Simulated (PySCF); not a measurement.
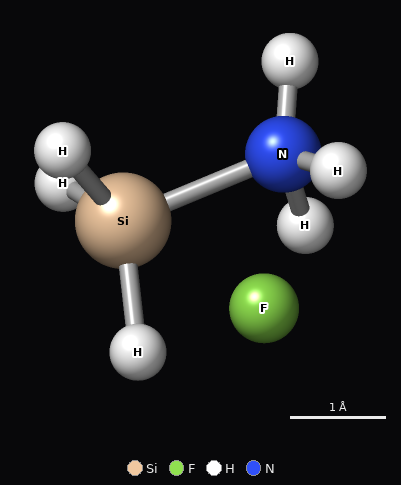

**Figure 1.** The structure (ball-and-stick view, seen at a tilt). Bond lengths as drawn: H–N 1.01 to 1.21 Å, H–Si 1.45 to 1.48 Å and N–Si 1.83 Å.

# Frequency calculation, with input and output: SiNH₆F

System: SiNH₆F.
Method: RKS PBE0-D4/def2-SVP, density fitting (PySCF 2.14.0).

Input file
```python
import json, numpy as np
from pyscf import gto, scf, dft, mp, cc
EV, BOHR = 27.211386245988, 0.529177210903
mol = gto.M(atom="""
Si -0.709100 -0.083900 -0.604500
F 1.571600 0.766800 -0.863200
H -0.103500 -1.017000 -1.531300
H -1.992700 -0.646400 -0.141500
H -0.904200 1.316600 -0.916100
H 1.223900 0.358200 0.233900
N 0.331000 -0.123100 0.897800
H 0.550200 -1.039900 1.263700
H 0.032800 0.468800 1.661400
""", basis="def2-svp", charge=0, spin=0, max_memory=7225, verbose=0)
def mean_field(mol, dm=None):
    mf = dft.RKS(mol, xc="pbe0").density_fit()
    mf.conv_tol = 1e-9; mf.grids.level = 4
    mf.kernel(dm0=dm)
    if not mf.converged: mf = mf.newton().run(mf.mo_coeff, mf.mo_occ)
    assert mf.converged
    return mf
def d4(mol):
    from pyscf.dispersion.dftd4 import DFTD4Dispersion
    real = gto.M(atom=[(mol.atom_pure_symbol(i), mol.atom_coord(i)) for i in range(9)], unit='B', charge=mol.charge, spin=None, basis='def2-svp', verbose=0)
    r = DFTD4Dispersion(real, xc="pbe0", atm=True).get_dispersion(grad=True); return r["energy"], r["gradient"]
def energy_and_gradient(mol, dm=None):
    mf = mean_field(mol, dm); e, g = d4(mol)
    return mf, (mf.e_tot + e) * EV, (mf.nuc_grad_method().kernel()[:9] + g) * EV / BOHR
out = {}
from pyscf.hessian import thermo
mf = mean_field(mol); n = mol.natm; h = mf.Hessian().kernel(); x0 = mol.atom_coords()
for i in range(n):
    for a in range(3):
        g = []
        for s in (1, -1):
            x = x0.copy(); x[i, a] += s * 0.005; g.append(d4(mol.set_geom_(x, unit='B', inplace=False))[1])
        h[i, :, a, :] += (g[0] - g[1]) / 0.01
for i in range(n): h[i, i] -= h[i].sum(0)  # translational sum rule: the analytic Hessian lacks the grid's response
w = thermo.harmonic_analysis(mol, h, imaginary_freq=False)['freq_wavenumber']; r = w[w > 0] * 1.239842e-4; T = [298.15, 498.15, 698.15, 898.15]
print("Vibrations: " + " ".join(f"{a:.2f}" for a in w) + f" cm⁻¹, zero-point energy {r.sum() / 2:.6f} eV")
A = [r.sum() / 2 + 8.617333e-5 * t * np.log(1 - np.exp(-r / 8.617333e-5 / t)).sum() for t in T]
out.update(energy=(mf.e_tot + d4(mol)[0]) * EV, converged=True, hessian=(h.transpose(0, 2, 1, 3).reshape(3 * n, -1) * EV / BOHR**2).round(5).tolist(), temperatures=T, free_energy=A)
out['s2'] = mf.spin_square()[0]; out['nelec'] = mol.nelec
print(f"Total energy {out['energy']:.6f} eV, <S^2> {out['s2']:.4f}")
json.dump(out, open("out.json", "w"), default=float)
```

Hardware: 4 threads of Arm Neoverse V2, 23 GiB of memory available, shared host.

Run as:
```bash
OMP_NUM_THREADS=4 python run.py
```

What the program printed
```
Vibrations: -523.89 -69.21 180.79 394.65 487.00 523.82 625.75 769.06 817.94 861.35 887.05 969.79 973.84 1510.00 1518.82 1813.80 2321.00 2456.87 2492.32 3639.71 3734.83 cm⁻¹, zero-point energy 1.672448 eV
Total energy -12168.758802 eV, <S^2> 0.0000
```

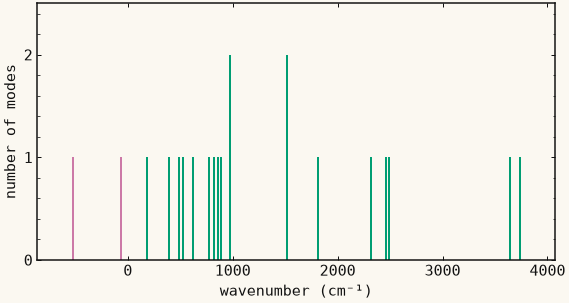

**Figure 2.** Harmonic vibrational wavenumbers from the force constants; neighbouring modes closer than 19 cm⁻¹ are counted in one stick, and imaginary ones are drawn at negative wavenumbers. 21 modes from 524i to 3735 cm⁻¹, 2 imaginary beyond 8i (524i, 69i cm⁻¹): not a minimum.

Results in brief

```json
{"quantity": "outcome", "value": "converged"}
{"quantity": "total energy", "value": "−12168.7588 eV"}
{"quantity": "wall time", "value": "52 s (CPU time 3 min)"}
{"quantity": "peak memory", "value": "1.1 GiB"}
```
